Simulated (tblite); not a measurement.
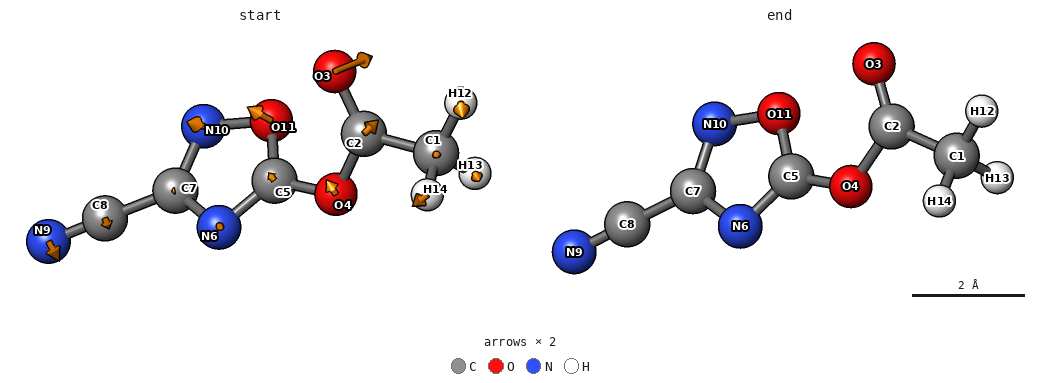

The structure of C5H3N3O3 before (left) and after (right) a relaxation, at one scale. The orange arrows give the displacements, 2 times their true length.

Style: ball-and-stick. Shown at a tilt.

Level of theory: tblite, GFN2-xTB geometry optimisation, gas phase. 

Question: What changed between the two?

Answer: The largest move after the best rigid fit is that of O3, 0.51 Å. Largest moves by element: O 0.51 Å, N 0.23 Å, H 0.22 Å, C 0.21 Å. Among the contacts that change: C2–O3 1.241 → 1.187 Å, N10–O11 1.404 → 1.350 Å, C7–N10 1.348 → 1.307 Å, C2–O4 1.355 → 1.396 Å. Among the angles between lasting bonds that change: C2–O4–C5 113.9° → 121.4°, C1–C2–O3 123.6° → 128.6°, O3–C2–O4 126.7° → 122.7°. Groups turn about O4–C5 by about 20°. The energy falls by 0.395 eV in 72 geometry steps.
